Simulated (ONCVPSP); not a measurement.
# Pseudopotential generation for magnesium: ONCV, LDA (Perdew-Wang 92)

Do these settings give a usable potential? It is generated, then checked for transferability, scattering, ghosts and hardness.

The numbers are computed with ONCVPSP 4.0.1 (LDA (Perdew-Wang 92), scalar-relativistic, spin-unpolarised reference atom).

**1. The atom and the settings**

The settings as typed:

| Quantity | Value |
| --- | --- |
| element | magnesium (Mg, Z = 12) |
| type | optimised norm-conserving Vanderbilt (ONCV) |
| frozen core | [He] |
| valence charge | 10 |
| reference configuration | 2s2 2p6 3s1.75 3p0.25 |
| partial waves | 2s+3s: rc 1.20 bohr, ncon 4, nbas 8, qcut 10.2 1/bohr, 2 projectors; 2p+3p: rc 1.05 bohr, ncon 3, nbas 6, qcut 13.4 1/bohr, 2 projectors; d scattering state at 0.16 Ha: rc 0.95 bohr, ncon 5, nbas 9, qcut 8.9 1/bohr, 2 projectors, debl 0.8 Ha |
| local potential | polynomial inside 0.85 bohr (lpopt 5, dvloc0 0 Ha) |
| core correction | Teter function, fcfact 1.75, rcfact 1.2 |

**2. Generating the potential**

Input file Mg.dat:

```
# ATOM AND REFERENCE CONFIGURATION
# atsym  z   nc   nv     iexc    psfile
  Mg 12.00    1    4  -001012      upf
#
#   n    l    f
    1    0    2.00
    2    0    2.00
    2    1    6.00
    3    0    1.75
    3    1    0.25
#
# PSEUDOPOTENTIAL AND OPTIMIZATION
# lmax
    2
#
#   l,   rc,      ep,       ncon, nbas, qcut
    0    1.20    0.00    4    8   10.20
    1    1.05    0.00    3    6   13.40
    2    0.95    0.16    5    9    8.90
#
# LOCAL POTENTIAL
# lloc, lpopt,  rc(5),   dvloc0
    4    5    0.85    0.00
#
# VANDERBILT-KLEINMAN-BYLANDER PROJECTORs
# l, nproj, debl
    0    2    3.00
    1    2    2.70
    2    2    0.80
#
# MODEL CORE CHARGE
# icmod, fcfact, rcfact
    3    1.75    1.20
#
# LOG DERIVATIVE ANALYSIS
# epsh1, epsh2, depsh
   -4.00    5.00    0.02
#
# OUTPUT GRID
# rlmax, drl
    6.00    0.01
#
# TEST CONFIGURATIONS
# ncnf
    4
# nvcnf
#   n    l    f
    4
    2    0    2.00
    2    1    6.00
    3    0    2.00
    3    1    0.00
#
    4
    2    0    2.00
    2    1    6.00
    3    0    1.00
    3    1    0.00
#
    4
    2    0    2.00
    2    1    6.00
    3    0    0.00
    3    1    0.00
#
    4
    2    0    2.00
    2    1    6.00
    3    0    0.00
    3    1    2.00
#
```

Run with:

```bash
$ oncvpsp.x < Mg.dat > Mg.out
```

Output in Mg.out (without the consistency checks and plot data):

```text
ONCVPSP  (Optimized Norm-Conservinng Vanderbilt PSeudopotential)
scalar-relativistic version 4.0.1

#   n    l    f        energy (Ha)
    1    0    2.00    -4.6082803E+01
    2    0    2.00    -2.9340932E+00
    2    1    6.00    -1.7369949E+00
    3    0    1.75    -1.8567101E-01
    3    1    0.25    -5.8481946E-02

Reference configufation results
  iterations    25
  all-electron total energy (Ha)   -1.99424688D+02

Begin loop to  construct optimized pseudo wave functions
and semi-local pseudopoentials for all angular momenta

Calculating optimized projector #   1

 for l=   0

    Fraction of norm inside rc  0.929444
    Optimizing pswf for qcut=  10.20 a_B^-1,  ecut=  51.98 Ha
    Residual kinetic energy error=  1.20D-07 Ha

    Energy error per electron        Cutoff
         Ha          eV             Ha
         0.01000     0.27211       15.62
         0.00100     0.02721       20.92
         0.00010     0.00272       25.33
         0.00001     0.00027       30.52

Calculating optimized projector #   2

 for l=   0

    Fraction of norm inside rc  0.029691
    Optimizing pswf for qcut=  10.20 a_B^-1,  ecut=  51.98 Ha
    Residual kinetic energy error=  2.33D-07 Ha

    Energy error per electron        Cutoff
         Ha          eV             Ha
         0.01000     0.27211        9.54
         0.00100     0.02721       14.86
         0.00010     0.00272       19.64
         0.00001     0.00027       36.62

Calculating optimized projector #   1

 for l=   1

    Fraction of norm inside rc  0.852055
    Optimizing pswf for qcut=  13.42 a_B^-1,  ecut=  90.00 Ha
    Residual kinetic energy error=  3.38D-06 Ha

    Energy error per electron        Cutoff
         Ha          eV             Ha
         0.01000     0.27211       55.25
         0.00100     0.02721       66.86
         0.00010     0.00272       76.53
         0.00001     0.00027       84.52

Calculating optimized projector #   2

 for l=   1

    Fraction of norm inside rc  0.012665
    Optimizing pswf for qcut=  13.42 a_B^-1,  ecut=  90.00 Ha
    Residual kinetic energy error=  1.49D-07 Ha

    Energy error per electron        Cutoff
         Ha          eV             Ha
         0.01000     0.27211       32.47
         0.00100     0.02721       50.48
         0.00010     0.00272       64.29
         0.00001     0.00027       75.17

   Wellstate for l =  2  n =  3
     eigenvalue =   0.1600
     asymptotic potential =   0.6600
     half-point radius =  8.6761

   Wellstate for l =  2  n =  4
     eigenvalue =   0.9600
     asymptotic potential =   1.4600
     half-point radius =  4.9615

Calculating optimized projector #   1

 for l=   2

    Fraction of norm inside rc  0.001278
    Optimizing pswf for qcut=   8.92 a_B^-1,  ecut=  39.79 Ha
    Residual kinetic energy error=  8.99D-06 Ha

    Energy error per electron        Cutoff
         Ha          eV             Ha
         0.01000     0.27211        1.89
         0.00100     0.02721        7.95
         0.00010     0.00272       21.83
         0.00001     0.00027       39.05

Calculating optimized projector #   2

 for l=   2

    Fraction of norm inside rc  0.014919
    Optimizing pswf for qcut=   8.92 a_B^-1,  ecut=  39.79 Ha
    Residual kinetic energy error=  1.24D-04 Ha

    Energy error per electron        Cutoff
         Ha          eV             Ha
         0.01000     0.27211       10.00
         0.00100     0.02721       25.12
         0.00010     0.00272       41.11
         0.00001     0.00027       95.60

Construct Vanderbilt / Kleinmman-Bylander projectors

B matrix Hermiticity error, ll=   0
   1   2    1.5621E-04

  Orthonormal projector coefficients  5.7004E+00  8.3130E-01

B matrix Hermiticity error, ll=   1
   1   2    6.0460E-05

  Orthonormal projector coefficients -1.0244E+01 -2.5914E+00

B matrix Hermiticity error, ll=   2
   1   2    6.6997E-07

  Orthonormal projector coefficients -1.8776E+02 -2.3300E+00

Model core correction analysis
  based on d2Exc/dn_idn_j

d2excae - all-electron derivatives

   -6.688119D-02   -6.145614D-02   -3.379474D-03   -1.277439D-03
   -6.145680D-02   -6.418408D-02   -4.017756D-03   -1.673674D-03
   -3.379312D-03   -4.017234D-03   -3.684532D-02   -2.740430D-02
   -1.277486D-03   -1.673700D-03   -2.738011D-02   -3.337601D-02

d2excps - pseudofunction derivatives with no core correction

   -6.956975D-02   -6.603056D-02   -3.647259D-03   -1.454544D-03
   -6.603091D-02   -6.641080D-02   -4.165377D-03   -1.712400D-03
   -3.647190D-03   -4.164871D-03   -3.686261D-02   -2.741064D-02
   -1.454611D-03   -1.712437D-03   -2.738645D-02   -3.337673D-02

rms 2nd derivative error    1.842003E-03

rmatch, rhocmatch    0.2309   60.2517

Teter function model core charge with specified parameters

d2excps - pseudofunction derivatives with core correction

   -6.715013D-02   -6.519661D-02   -3.512855D-03   -1.431573D-03
   -6.519661D-02   -6.600903D-02   -4.119647D-03   -1.701459D-03
   -3.512696D-03   -4.119136D-03   -3.685513D-02   -2.740938D-02
   -1.431627D-03   -1.701494D-03   -2.738519D-02   -3.337643D-02

rms 2nd derivative error    1.402801E-03

Pseudoatom total energy  -62.356737

Diagnostic tests using Vanderbilt-Kleinman-Bylander pseudopotentials
  1 or more projectors used as specified by nproj input data

   l    rcore       rmatch      e in        delta e   norm test  slope test

   0   1.2037094   1.2402566  -2.9340932   0.0000049   1.0001144   1.0001075
   0   1.2037094   1.2402566  -0.1856710   0.0000033   1.0000373   1.0000298

   1   1.0552760   1.0873165  -1.7369949  -0.0000208   1.0001039   1.0001187
   1   1.0552760   1.0873165  -0.0584819   0.0000021   1.0000577   1.0000602

   2   0.9532359   0.9821782   0.1600000   0.0000407   1.0000816   1.0000816
   2   0.9532359   0.9821782   0.9600000   0.0000562   1.0000978   1.0000978

 Testing for bound ghosts
   n   l    E NL Schr. Eq   E Basis Diag.   E Cutoff

   1   0       -2.934088       -2.934072    181.80
   2   0       -0.185668        0.057293    181.80

   2   1       -1.737016       -1.736290    139.00
   3   1       -0.058480        0.544309    139.00

 Testing for highly-localized positive-energy ghosts
       l    <radius>/rc     E Basis Diag.   E Cutoff

       2        0.335661      112.467448    483.85  WARNING - GHOST(+)

       2        0.708450      199.535999    483.85  WARNING - GHOST(+)

Test configuration 0

   n   l     f        eae           eps        diff
   1   0  2.0000  -46.08280262
   2   0  2.0000   -2.93409320   -2.93408834    4.86D-06
   2   1  6.0000   -1.73699489   -1.73701570   -2.08D-05
   3   0  1.7500   -0.18567101   -0.18566766    3.35D-06
   3   1  0.2500   -0.05848195   -0.05847988    2.07D-06

    Total energies and differences
      AE_ref= -1.99424688D+02  AE_tst= -1.99424688D+02  dif=  0.00D+00
      PS_ref= -6.23567371D+01  PS_tst= -6.23567371D+01  dif= -1.78D-13
      PSP excitation error=  1.78D-13

Test configuration 1

   n   l     f        eae           eps        diff
   1   0  2.0000  -46.06248790
   2   0  2.0000   -2.91410945   -2.91401223    9.72D-05
   2   1  6.0000   -1.71714805   -1.71705818    8.99D-05
   3   0  2.0000   -0.17573143   -0.17572669    4.73D-06

    Total energies and differences
      AE_ref= -1.99424688D+02  AE_tst= -1.99456229D+02  dif= -3.15D-02
      PS_ref= -6.23567371D+01  PS_tst= -6.23882786D+01  dif= -3.15D-02
      PSP excitation error=  2.40D-07

Test configuration 2

   n   l     f        eae           eps        diff
   1   0  2.0000  -46.40244118
   2   0  2.0000   -3.24899108   -3.24930015   -3.09D-04
   2   1  6.0000   -2.05151212   -2.05162060   -1.08D-04
   3   0  1.0000   -0.42340313   -0.42340977   -6.64D-06

    Total energies and differences
      AE_ref= -1.99424688D+02  AE_tst= -1.99159742D+02  dif=  2.65D-01
      PS_ref= -6.23567371D+01  PS_tst= -6.20917863D+01  dif=  2.65D-01
      PSP excitation error= -5.07D-06

Test configuration 3

   n   l     f        eae           eps        diff
   1   0  2.0000  -46.81771190
   2   0  2.0000   -3.65502956   -3.65615283   -1.12D-03
   2   1  6.0000   -2.45626538   -2.45686890   -6.04D-04

    Total energies and differences
      AE_ref= -1.99424688D+02  AE_tst= -1.98606909D+02  dif=  8.18D-01
      PS_ref= -6.23567371D+01  PS_tst= -6.15389161D+01  dif=  8.18D-01
      PSP excitation error= -4.22D-05

Test configuration 4

   n   l     f        eae           eps        diff
   1   0  2.0000  -46.20750093
   2   0  2.0000   -3.05715536   -3.05790217   -7.47D-04
   2   1  6.0000   -1.85887579   -1.85989710   -1.02D-03
   3   1  2.0000   -0.09910022   -0.09910384   -3.63D-06

    Total energies and differences
      AE_ref= -1.99424688D+02  AE_tst= -1.99189191D+02  dif=  2.35D-01
      PS_ref= -6.23567371D+01  PS_tst= -6.21212412D+01  dif=  2.35D-01
      PSP excitation error=  1.38D-06
```

It took 3.1 s on 1 thread of Intel Xeon 6975P-C, shared host.

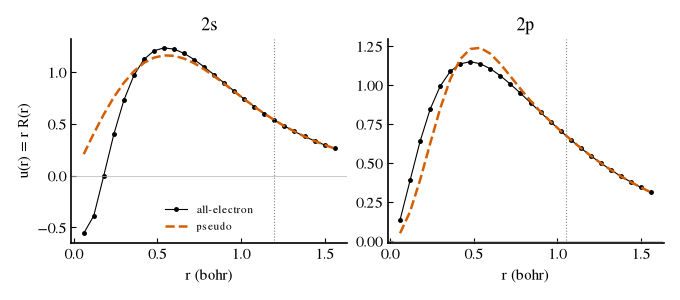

All-electron and pseudo partial waves (2s, 2p), with the matching radii dotted. The curves join 26 sampled radii.

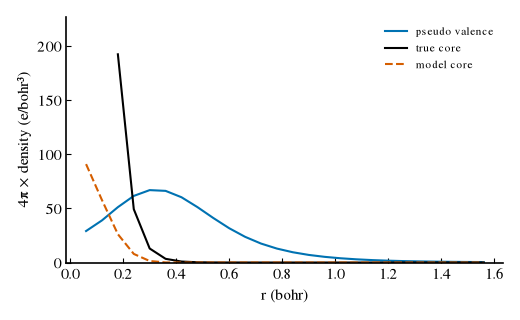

Valence density, true core and model core. The true core is left out near the nucleus, where the program caps it.

**3. The configuration tests of the same run**

Energies count from the reference configuration 2s2 2p6 3s1.75 3p0.25; the error is all-electron less pseudo.

```csv
valence configuration,charge,ΔE all-electron (eV),error AE − PS (meV)
2s2 2p6 3s2 3p0,0,-0.858,0.0
2s2 2p6 3s1 3p0,+1,7.210,-0.1
2s2 2p6 3s0 3p0,+2,22.253,-1.1
2s2 2p6 3s0 3p2,0,6.408,0.0
```

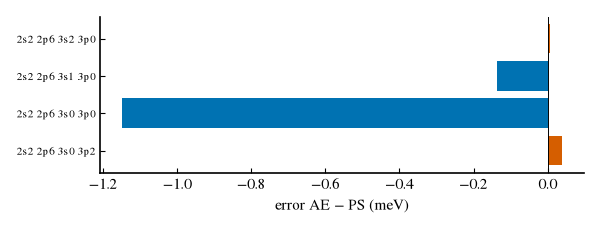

Error of the potential in each test configuration.

**4. Logarithmic derivatives**

Taken from the files of the generation run. The phase is arctan(r·R′/R) of the radial function R, unwrapped, with energies in Ha. A pole is an energy at which the radial function vanishes at the test radius. The pseudo phase is shifted by a multiple of π to meet the all-electron one at the reference energy. Levels narrower than the energy grid can be missing from the poles. The last column is the largest difference on the grid between −0.5 and +0.5 Ha.

```tsv
channel	radius (bohr)	reference (Ha)	poles AE	poles PS	window around the reference with phases within 0.05 rad (Ha)	largest difference near zero (rad)
s	1.22	-0.19	-2.27	-2.27	the whole range	0.000
p	1.07	-0.06	-0.67	-0.67	the whole range	0.000
d	0.96	0.16	none	none	the whole range	0.000
```

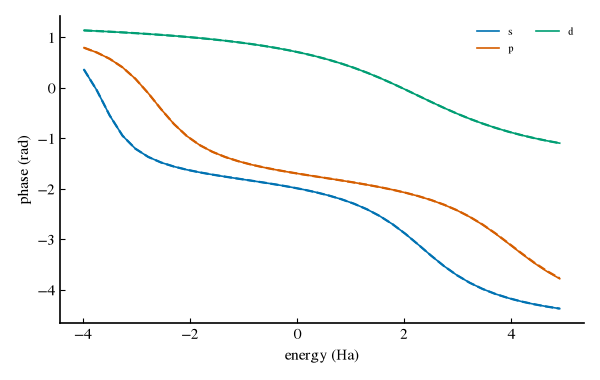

Phases by channel: all-electron solid, pseudo dashed.

**5. Convergence and ghost test**

Read off the output, the cutoffs (Ha) at which the residual kinetic energy of the hardest occupied pseudo-wave falls to 1 and 0.1 mHa per electron: 67 Ha and 77 Ha.

The program's own ghost test: no bound ghost flagged; GHOST(+) flagged for d at 3060.4 eV, d at 5429.7 eV.

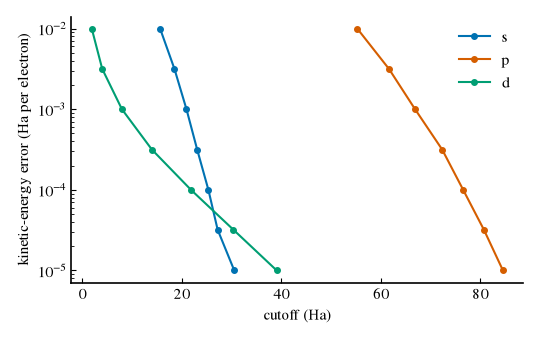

Convergence profile of the first projector's wave in each channel.

**6. Outcome**

| quantity | value |
| --- | --- |
| cutoffs for 1 and 0.1 mHa per electron, occupied waves | 67 Ha and 77 Ha |
| bound ghosts | none found |
| GHOST(+) flags | d at 3060 eV, d at 5430 eV |
| largest test error (AE − PS) | -1.1 meV, for 2s2 2p6 3s0 3p0 |
| largest phase difference near zero energy, channels read | 0.000 rad |
| rms error of d²Exc/dn², without and with the model core | 1.84 and 1.40 mHa |

**Reading.** The worst unpolarised test, 2s2 2p6 3s0 3p0, is off by 1.1 meV on 22.3 eV; by total energies transferability rates as very good. It counts as very hard, with 67 Ha needed at the looser tolerance. At the looser tolerance the 2p wave is the slowest; 3p needs 50 Ha. It is free of bound ghosts as far as tested. Near zero energy the phases of the channels with partial waves agree within 0.001 rad. The program also flags highly localised states, GHOST(+) (d). These are tests on the free atom; a crystal test is still owed.
